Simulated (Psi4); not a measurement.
Single-point calculation, with input and output: SiCl3O

- system: SiCl3O, multiplicity 2, SMILES [O][Si](Cl)(Cl)Cl
- method: HF/cc-pVTZ, UHF (Psi4 1.11)

The geometry comes from this level: PBE0-D4/def2-TZVP.

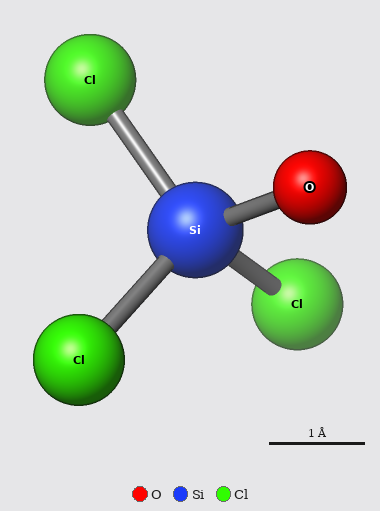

Figure 1. The input geometry (ball-and-stick view, seen at a tilt).

## Input (calc.dat)
```
memory 1600 mb

molecule mol {
  0 2
  O      0.815000    -1.070800     1.039300
  Si     0.038600    -0.018800     0.041000
  Cl    -1.536500     0.855600     0.950500
  Cl    -0.542800    -1.265500    -1.438700
  Cl     1.275600     1.425900    -0.633600
  symmetry c1
}

set {
  basis cc-pVTZ
  reference uhf
  puream true
  scf_type df
  df_basis_scf def2-universal-jkfit
  maxiter 100
}

energy_value, wavefunction = energy("scf", return_wfn=True)
```

Machine: 1 thread of Intel Xeon (Granite Rapids), 12 GiB of memory available, shared host.

Command:
```bash
psi4 calc.dat calc.out -n 1
```

## Output
```
Psi4 1.11 release

   => Loading Basis Set <=

    Name: CC-PVTZ
    Role: ORBITAL
    Keyword: BASIS

         ---------------------------------------------------------
                                   SCF
                              UHF Reference
                        1 Threads,   1525 MiB Core
         ---------------------------------------------------------

  ==> Geometry <==

    Molecular point group: c1
    Full point group: C1

    Geometry (in Angstrom), charge = 0, multiplicity = 2:

       Center              X                  Y                   Z               Mass
    ------------   -----------------  -----------------  -----------------  -----------------
         O            0.908960589290    -1.190864654291     1.183427625645    15.994914619570
         SI           0.132560589290    -0.138864654291     0.185127625645    27.976926534650
         CL          -1.442539410710     0.735535345709     1.094627625645    34.968852682000
         CL          -0.448839410710    -1.385564654291    -1.294572374355    34.968852682000
         CL           1.369560589290     1.305835345709    -0.489472374355    34.968852682000

  Running in c1 symmetry.

  Rotational constants: A =      0.06468  B =      0.06188  C =      0.04351 [cm^-1]
  Rotational constants: A =   1938.95967  B =   1855.08531  C =   1304.41234 [MHz]
  Nuclear repulsion =  433.997072395605301

  Charge       = 0
  Multiplicity = 2
  Electrons    = 73
  Nalpha       = 37
  Nbeta        = 36

  ==> Algorithm <==

  SCF Algorithm Type is DF.
  DIIS enabled.
  MOM disabled.
  Fractional occupation disabled.
  Guess Type is SAD.
  Energy threshold   = 1.00e-06
  Density threshold  = 1.00e-06
  Integral threshold = 1.00e-12

  ==> Primary Basis <==

  Basis Set: CC-PVTZ
    Blend: CC-PVTZ
    Number of shells: 58
    Number of basis functions: 166
    Number of Cartesian functions: 191
    Spherical Harmonics?: true
    Max angular momentum: 3

   => Loading Basis Set <=

    Name: DEF2-UNIVERSAL-JKFIT
    Role: JKFIT
    Keyword: DF_BASIS_SCF

  ==> Integral Setup <==

  DFHelper Memory: AOs need 0.129 GiB; user supplied 1.118 GiB.
  SCF_SUBTYPE=INCORE selected. In-core MEM_DF algorithm will be used.
  Using in-core AOs.

  ==> MemDFJK: Density-Fitted J/K Matrices <==

    J tasked:                   Yes
    K tasked:                   Yes
    wK tasked:                   No
    Memory [MiB]:              1144
    Algorithm:                 Core
    Schwarz Cutoff:           1E-12
    Mask sparsity (%):       0.0000
    Fitting Condition:        1E-10

   => Auxiliary Basis Set <=

  Basis Set: DEF2-UNIVERSAL-JKFIT
    Blend: DEF2-UNIVERSAL-JKFIT
    Number of shells: 177
    Number of basis functions: 589
    Number of Cartesian functions: 713
    Spherical Harmonics?: true
    Max angular momentum: 4

  Minimum eigenvalue in the overlap matrix is 3.2910960642E-03.
  Reciprocal condition number of the overlap matrix is 7.1993487138E-04.
    Using symmetric orthogonalization.

  ==> Pre-Iterations <==

  SCF Guess: Superposition of Atomic Densities via on-the-fly atomic UHF (no occupation information).

   -------------------------
    Irrep   Nso     Nmo
   -------------------------
     A        166     166
   -------------------------
    Total     166     166
   -------------------------

  ==> Iterations <==

                           Total Energy        Delta E     RMS |[F,P]|

   @DF-UHF iter SAD: -1742.00632967228808   -1.74201e+03   0.00000e+00
   @DF-UHF iter   1: -1742.12013504731090   -1.13805e-01   4.25400e-03 DIIS/ADIIS
   @DF-UHF iter   2: -1741.96893413666749    1.51201e-01   6.66912e-03 DIIS/ADIIS
   @DF-UHF iter   3: -1742.49298164619904   -5.24048e-01   1.97114e-03 DIIS/ADIIS
   @DF-UHF iter   4: -1742.54649653094202   -5.35149e-02   6.22014e-04 DIIS/ADIIS
   @DF-UHF iter   5: -1742.55292925041590   -6.43272e-03   2.00319e-04 DIIS/ADIIS
   @DF-UHF iter   6: -1742.55374884096136   -8.19591e-04   4.56087e-05 DIIS
   @DF-UHF iter   7: -1742.55382545781686   -7.66169e-05   2.08288e-05 DIIS
   @DF-UHF iter   8: -1742.55384372076492   -1.82629e-05   9.88599e-06 DIIS
   @DF-UHF iter   9: -1742.55384966465249   -5.94389e-06   5.51874e-06 DIIS
   @DF-UHF iter  10: -1742.55385266310373   -2.99845e-06   3.83674e-06 DIIS
   @DF-UHF iter  11: -1742.55385466299504   -1.99989e-06   2.70984e-06 DIIS
   @DF-UHF iter  12: -1742.55385628829026   -1.62530e-06   1.23644e-06 DIIS
   @DF-UHF iter  13: -1742.55385658939213   -3.01102e-07   3.92367e-07 DIIS
  Energy and wave function converged.

  ==> Post-Iterations <==

   @Spin Contamination Metric:   6.764617148E-03
   @S^2 Expected:                7.500000000E-01
   @S^2 Observed:                7.567646171E-01
   @S   Expected:                5.000000000E-01
   @S   Observed:                5.000000000E-01

    Orbital Energies [Eh]
    ---------------------

    Alpha Occupied:

       1A   -104.864741     2A   -104.864711     3A   -104.863769
       4A    -68.933774     5A    -20.658985     6A    -10.591672
       7A    -10.591641     8A    -10.590696     9A     -8.058193
      10A     -8.058161    11A     -8.057665    12A     -8.056935
      13A     -8.056904    14A     -8.056791    15A     -8.056761
      16A     -8.056103    17A     -8.055726    18A     -6.268048
      19A     -4.376050    20A     -4.375580    21A     -4.375096
      22A     -1.413762    23A     -1.161951    24A     -1.124899
      25A     -1.122613    26A     -0.738383    27A     -0.707237
      28A     -0.635259    29A     -0.632549    30A     -0.583156
      31A     -0.563022    32A     -0.522655    33A     -0.518096
      34A     -0.516042    35A     -0.492167    36A     -0.488642
      37A     -0.477827

    Alpha Virtual:

      38A      0.135474    39A      0.160685    40A      0.191268
      41A      0.191847    42A      0.225989    43A      0.275952
      44A      0.278492    45A      0.305863    46A      0.357417
      47A      0.358161    48A      0.362477    49A      0.372474
      50A      0.452328    51A      0.465994    52A      0.466411
      53A      0.491598    54A      0.505358    55A      0.509958
      56A      0.514294    57A      0.549205    58A      0.554150
      59A      0.570270    60A      0.627260    61A      0.635469
      62A      0.640142    63A      0.680083    64A      0.720933
      65A      0.737985    66A      0.747801    67A      0.783332
      68A      0.807850    69A      0.824964    70A      0.847625
      71A      0.866420    72A      0.894423    73A      0.917878
      74A      0.933250    75A      0.933695    76A      1.001945
      77A      1.037207    78A      1.121183    79A      1.122068
      80A      1.169925    81A      1.230463    82A      1.250985
      83A      1.282795    84A      1.376479    85A      1.386961
      86A      1.401244    87A      1.410518    88A      1.433888
      89A      1.471723    90A      1.477628    91A      1.493493
      92A      1.529968    93A      1.740923    94A      1.829242
      95A      1.835387    96A      2.141448    97A      2.156755
      98A      2.225579    99A      2.226460   100A      2.230080
     101A      2.237507   102A      2.246899   103A      2.248122
     104A      2.286051   105A      2.289833   106A      2.299886
     107A      2.303752   108A      2.305705   109A      2.309680
     110A      2.333510   111A      2.337593   112A      2.351038
     113A      2.368928   114A      2.377179   115A      2.377600
     116A      2.378112   117A      2.379031   118A      2.379767
     119A      2.396537   120A      2.444195   121A      2.473326
     122A      2.488444   123A      2.511873   124A      2.538030
     125A      2.544159   126A      2.563217   127A      2.563310
     128A      2.598044   129A      2.600434   130A      2.611497
     131A      2.618977   132A      2.621628   133A      2.624568
     134A      2.649071   135A      2.799791   136A      2.881556
     137A      2.888870   138A      2.904860   139A      2.937842
     140A      2.983607   141A      2.985610   142A      2.996082
     143A      3.031640   144A      3.077053   145A      3.720868
     146A      3.736422   147A      4.153507   148A      4.219315
     149A      4.451978   150A      5.136177   151A      5.355714
     152A      5.396100   153A      5.437714   154A      5.479597
     155A      5.538787   156A      5.577173   157A      5.599334
     158A      5.613055   159A      5.657410   160A      5.702291
     161A      6.705110   162A      6.707326   163A      7.009836
     164A      7.065290   165A      7.214693   166A      9.303935

    Beta Occupied:

       1A   -104.864720     2A   -104.864692     3A   -104.863233
       4A    -68.934271     5A    -20.621436     6A    -10.591654
       7A    -10.591625     8A    -10.590125     9A     -8.058191
      10A     -8.058163    11A     -8.056832    12A     -8.056803
      13A     -8.056777    14A     -8.056749    15A     -8.056514
      16A     -8.055417    17A     -8.054799    18A     -6.268789
      19A     -4.376646    20A     -4.376224    21A     -4.376034
      22A     -1.262977    23A     -1.154543    24A     -1.122451
      25A     -1.121353    26A     -0.720848    27A     -0.614069
      28A     -0.611108    29A     -0.593135    30A     -0.540724
      31A     -0.520308    32A     -0.514060    33A     -0.513694
      34A     -0.493787    35A     -0.484808    36A     -0.477391

    Beta Virtual:

      37A      0.022839    38A      0.136777    39A      0.179493
      40A      0.193241    41A      0.220024    42A      0.227022
      43A      0.277401    44A      0.278286    45A      0.310172
      46A      0.357309    47A      0.358893    48A      0.373667
      49A      0.383572    50A      0.454837    51A      0.466930
      52A      0.474288    53A      0.492821    54A      0.505662
      55A      0.511128    56A      0.514364    57A      0.550970
      58A      0.566695    59A      0.586538    60A      0.627878
      61A      0.636120    62A      0.640331    63A      0.687602
      64A      0.721649    65A      0.747894    66A      0.753021
      67A      0.793296    68A      0.808667    69A      0.830754
      70A      0.853917    71A      0.868618    72A      0.913891
      73A      0.939914    74A      0.940322    75A      0.963826
      76A      1.004681    77A      1.066710    78A      1.122033
      79A      1.130545    80A      1.172086    81A      1.231191
      82A      1.255907    83A      1.285437    84A      1.386483
      85A      1.399224    86A      1.401926    87A      1.429474
      88A      1.435841    89A      1.480240    90A      1.490434
      91A      1.503420    92A      1.530176    93A      1.762730
      94A      1.886839    95A      1.892062    96A      2.161290
      97A      2.176640    98A      2.226154    99A      2.227203
     100A      2.230213   101A      2.238765   102A      2.247234
     103A      2.251862   104A      2.286215   105A      2.293053
     106A      2.300321   107A      2.305856   108A      2.308672
     109A      2.310450   110A      2.335112   111A      2.338872
     112A      2.352120   113A      2.369218   114A      2.377330
     115A      2.377741   116A      2.378885   117A      2.380054
     118A      2.380320   119A      2.400920   120A      2.448896
     121A      2.474066   122A      2.498556   123A      2.517285
     124A      2.538918   125A      2.547770   126A      2.565259
     127A      2.567278   128A      2.598690   129A      2.602810
     130A      2.612891   131A      2.619387   132A      2.624007
     133A      2.624816   134A      2.659938   135A      2.803262
     136A      2.881930   137A      2.889672   138A      2.907464
     139A      2.939649   140A      2.983803   141A      2.989032
     142A      2.996761   143A      3.033591   144A      3.080580
     145A      3.720812   146A      3.737357   147A      4.243637
     148A      4.290777   149A      4.464212   150A      5.148899
     151A      5.361280   152A      5.400562   153A      5.469678
     154A      5.537823   155A      5.582122   156A      5.614280
     157A      5.633176   158A      5.651976   159A      5.666231
     160A      5.725922   161A      6.797599   162A      6.800478
     163A      7.083032   164A      7.095584   165A      7.245794
     166A      9.346254

    Final Occupation by Irrep:
              A
    DOCC [    36 ]
    SOCC [     1 ]
    NA   [    37 ]
    NB   [    36 ]

  @DF-UHF Final Energy: -1742.55385658939213

   => Energetics <=

    Nuclear Repulsion Energy =            433.9970723956053007
    One-Electron Energy =               -3274.9605676111732464
    Two-Electron Energy =                1098.4096386261758198
    Total Energy =                      -1742.5538565893921259

  UHF NO Occupations:
  HONO-2 :   35  A 1.9993409
  HONO-1 :   36  A 1.9981847
  HONO-0 :   37  A 1.0000000
  LUNO+0 :   38  A 0.0018153
  LUNO+1 :   39  A 0.0006591
  LUNO+2 :   40  A 0.0004820
  LUNO+3 :   41  A 0.0004098

Computation Completed

Properties will be evaluated at   0.000000,   0.000000,   0.000000 [a0]

Properties computed using the SCF density matrix

 Multipole Moments:

 ------------------------------------------------------------------------------------
     Multipole            Electronic (a.u.)      Nuclear  (a.u.)        Total (a.u.)
 ------------------------------------------------------------------------------------

 L = 1.  Multiply by 2.5417464519 to convert [e a0] to [Debye]
 Dipole X            :         -0.5848532            0.4849472           -0.0999060
 Dipole Y            :          0.8394861           -0.6090961            0.2303900
 Dipole Z            :         -0.7355868            0.6408376           -0.0947492
 Magnitude           :                                                    0.2683993

 ------------------------------------------------------------------------------------

	total time  =          5 seconds =       0.08 minutes

    Psi4 run time: 0:00:05.31
```

## Summary

- outcome: converged
- total energy: −1742.553857 hartree
- basis functions: 166
- ⟨S²⟩: 0.757
- dipole moment: 0.68 D
- wall time: 6.6 s
- peak memory: 0.41 GiB
